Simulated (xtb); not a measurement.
Run report: N2, energy and gradient calculation

System: N2.
Method: GFN2-xTB (xtb 6.7.1).

The geometry comes from this level: PBE0-D4/def2-TZVP.

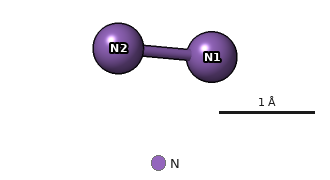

**Figure 1.** The input geometry (ball-and-stick view, seen at a tilt; atoms are numbered from 1 in the order of the input).

### Input (input.xyz)
```
2

N      0.465500    -0.150300     0.239800
N     -0.465500     0.150300    -0.239800
```

### File .CHRG
```
0
```

### File .UHF
```
0
```

Run on 1 thread of AMD EPYC (Zen 3), 360 GiB of memory available, shared host.

Launch command:
```bash
xtb input.xyz --grad --gfn 2 --parallel 1 > run.log
```

### Output
```
* xtb version 6.7.1
   ID    Z sym.   atoms
    1    7 N      1, 2

           -------------------------------------------------
          |                Calculation Setup                |
           -------------------------------------------------

          program call               : xtb input.xyz --grad --gfn 2 --parallel 1
          coordinate file            : input.xyz
          omp threads                :                     1

           -------------------------------------------------
          |                 G F N 2 - x T B                 |
           -------------------------------------------------

      * Hamiltonian:
        H0-scaling (s, p, d)           1.850000    2.230000    2.230000
        zeta-weighting                 0.500000
      * Dispersion:
        s8                             2.700000
        a1                             0.520000
        a2                             5.000000
        s9                             5.000000
      * Repulsion:
        kExp                           1.500000    1.000000
        rExp                           1.000000
      * Coulomb:
        alpha                          2.000000
        third order                    shell-resolved
        anisotropic                    true
        a3                             3.000000
        a5                             4.000000
        cn-shift                       1.200000
        cn-exp                         4.000000
        max-rad                        5.000000

          ...................................................
          :                      SETUP                      :
          :.................................................:
          :  # basis functions                   8          :
          :  # atomic orbitals                   8          :
          :  # shells                            4          :
          :  # electrons                        10          :
          :  max. iterations                   250          :
          :  Hamiltonian                  GFN2-xTB          :
          :  restarted?                      false          :
          :  GBSA solvation                  false          :
          :  PC potential                    false          :
          :  electronic temp.          300.0000000     K    :
          :  accuracy                    1.0000000          :
          :  -> integral cutoff          0.2500000E+02      :
          :  -> integral neglect         0.1000000E-07      :
          :  -> SCF convergence          0.1000000E-05 Eh   :
          :  -> wf. convergence          0.1000000E-03 e    :
          :  Broyden damping             0.4000000          :
          :  net charge                          0          :
          :  unpaired electrons                  0          :
          ...................................................

 iter      E             dE          RMSdq      gap      omega  full diag
   1     -5.8522302 -0.585223E+01  0.785E+00    5.33       0.0  T
   2     -5.8550527 -0.282254E-02  0.440E+00    4.83       1.0  T
   3     -5.8562728 -0.122007E-02  0.514E-01    4.20       1.0  T
   4     -5.8562737 -0.889053E-06  0.342E-02    4.21       2.1  T
   5     -5.8562738 -0.878308E-07  0.164E-04    4.20     430.3  T
   6     -5.8562738 -0.194333E-11  0.492E-06    4.20   14375.1  T

   *** convergence criteria satisfied after 6 iterations ***

         #    Occupation            Energy/Eh            Energy/eV
      -------------------------------------------------------------
         1        2.0000           -0.7193485             -19.5745
         2        2.0000           -0.5752904             -15.6544
         3        2.0000           -0.5752904             -15.6544
         4        2.0000           -0.5697944             -15.5049
         5        2.0000           -0.4494678             -12.2306 (HOMO)
         6                         -0.2950189              -8.0279 (LUMO)
         7                         -0.2950189              -8.0279
         8                          0.8149770              22.1767
      -------------------------------------------------------------
                  HL-Gap            0.1544489 Eh            4.2028 eV
             Fermi-level           -0.3722434 Eh          -10.1293 eV

 SCC (total)                   0 d,  0 h,  0 min,  0.002 sec
 SCC setup                      ...        0 min,  0.000 sec (  5.506%)
 Dispersion                     ...        0 min,  0.000 sec (  1.899%)
 classical contributions        ...        0 min,  0.000 sec (  0.999%)
 integral evaluation            ...        0 min,  0.000 sec (  9.503%)
 iterations                     ...        0 min,  0.001 sec ( 62.801%)
 molecular gradient             ...        0 min,  0.000 sec ( 10.273%)
 printout                       ...        0 min,  0.000 sec (  7.128%)

         :::::::::::::::::::::::::::::::::::::::::::::::::::::
         ::                     SUMMARY                     ::
         :::::::::::::::::::::::::::::::::::::::::::::::::::::
         :: total energy              -5.763719804349 Eh    ::
         :: gradient norm              0.037664816496 Eh/a0 ::
         :: HOMO-LUMO gap              4.202769738461 eV    ::
         ::.................................................::
         :: SCC energy                -5.856273767525 Eh    ::
         :: -> isotropic ES            0.000091839244 Eh    ::
         :: -> anisotropic ES          0.000377803910 Eh    ::
         :: -> anisotropic XC          0.026901129427 Eh    ::
         :: -> dispersion             -0.000255722378 Eh    ::
         :: repulsion energy           0.092553963175 Eh    ::
         :: add. restraining           0.000000000000 Eh    ::
         :: total charge               0.000000000000 e     ::
         :::::::::::::::::::::::::::::::::::::::::::::::::::::

           -------------------------------------------------
          |                Property Printout                |
           -------------------------------------------------

    * Orbital Energies and Occupations

         #    Occupation            Energy/Eh            Energy/eV
      -------------------------------------------------------------
         1        2.0000           -0.7193485             -19.5745
         2        2.0000           -0.5752904             -15.6544
         3        2.0000           -0.5752904             -15.6544
         4        2.0000           -0.5697944             -15.5049
         5        2.0000           -0.4494678             -12.2306 (HOMO)
         6                         -0.2950189              -8.0279 (LUMO)
         7                         -0.2950189              -8.0279
         8                          0.8149770              22.1767
      -------------------------------------------------------------
                  HL-Gap            0.1544489 Eh            4.2028 eV
             Fermi-level           -0.3722434 Eh          -10.1293 eV

     #   Z          covCN         q      C6AA      α(0)
     1   7 N        0.981     0.000    20.943     6.584
     2   7 N        0.981     0.000    20.943     6.584

 Mol. C6AA /au·bohr⁶  :         83.773326
 Mol. C8AA /au·bohr⁸  :       1848.106893
 Mol. α(0) /au        :         13.167610

Wiberg/Mayer (AO) data.
largest (>0.10) Wiberg bond orders for each atom

 ---------------------------------------------------------------------------
     #   Z sym  total        # sym  WBO       # sym  WBO       # sym  WBO
 ---------------------------------------------------------------------------
     1   7 N    3.000 --     2 N    3.000
     2   7 N    3.000 --     1 N    3.000
 ---------------------------------------------------------------------------

Topologies differ in total number of bonds
Writing topology from bond orders to xtbtopo.mol

molecular dipole:
                 x           y           z       tot (Debye)
 q only:       -0.000       0.000      -0.000
   full:       -0.000      -0.000      -0.000       0.000
molecular quadrupole (traceless):
                xx          xy          yy          xz          yz          zz
 q only:        0.000      -0.000      -0.000       0.000      -0.000      -0.000
  q+dip:       -0.230       0.137       0.149      -0.218       0.070       0.081
   full:       -1.013       0.602       0.657      -0.960       0.310       0.356

           -------------------------------------------------
          | TOTAL ENERGY               -5.763719804349 Eh   |
          | GRADIENT NORM               0.037664816496 Eh/α |
          | HOMO-LUMO GAP               4.202769738461 eV   |
           -------------------------------------------------

------------------------------------------------------------------------
------------------------------------------------------------------------
 total:
 *  cpu-time:     0 d,  0 h,  0 min,  0.017 sec
 * ratio c/w:     1.000 speedup
 SCF:
 *  cpu-time:     0 d,  0 h,  0 min,  0.002 sec
 * ratio c/w:     0.999 speedup
```

### Standard error
```
normal termination of xtb
```

### Summary

| quantity | value |
| --- | --- |
| outcome | converged |
| electrons treated | 10 |
| total energy | −5.763720 hartree |
| dispersion energy | −0.000256 hartree |
| basis functions | 8 |
| largest force | 1.370 eV/Å |
| HOMO | −12.23 eV |
| LUMO | −8.03 eV |
| dipole moment | 0.00 D |
| peak memory | 0.067 GiB |
